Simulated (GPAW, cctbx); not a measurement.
# BaO: does the functional change the density? PBE, LDA and revPBE

BaO, hexagonal, space group P6₃/mmc (No. 194), a = 3.856 Å and c = 6.811 Å. The same cell was run with PBE, LDA and revPBE in GPAW, and the bars show how far three structure factors of the conventional cell lie from those by PBE. The geometry is the one relaxed with PBE. Core electrons are frozen as in free atoms.

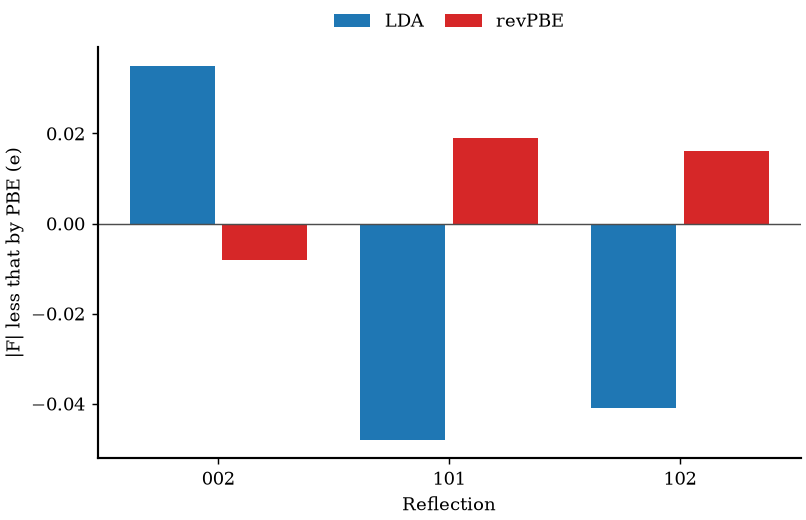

| functional | F(002) (e) | F(101) (e) | F(102) (e) |
| --- | --- | --- | --- |
| PBE | 82.335 | 11.430 | 93.661 |
| LDA | 82.370 | 11.382 | 93.620 |
| revPBE | 82.327 | 11.449 | 93.677 |

The largest difference is −0.048 e, by LDA on 101. For comparison, bonding itself changes |F| of 101 by 0.780 e with PBE, so the choice of functional is a small correction to it. This is not the usual form of BaO, which has the space group Fm3̄m.

Unless a measurement is named, the values are calculated.

Run times and hardware (BaO), on shared hosts:

| program | run | level | atoms | k-mesh | cutoff | hardware | runs | wall time |
| --- | --- | --- | --- | --- | --- | --- | --- | --- |
| GPAW | SCF and density | PBE | 4 | 6×6×3 | 550 eV | 4 MPI ranks of Arm Neoverse N1 | 1 | 15 s |
| cctbx | structure factors | – | – | – | – | 1 thread of Arm Neoverse N1 | 2 | 0.4 to 0.41 s each |
| GPAW | SCF and density | LDA | 4 | 6×6×3 | 550 eV | 4 MPI ranks of Arm Neoverse N1 | 1 | 13 s |
| GPAW | SCF and density | revPBE | 4 | 6×6×3 | 550 eV | 4 MPI ranks of Arm Neoverse N1 | 1 | 14 s |

Each time is that of one step. Some steps read the files of earlier runs, which need not all be listed here.
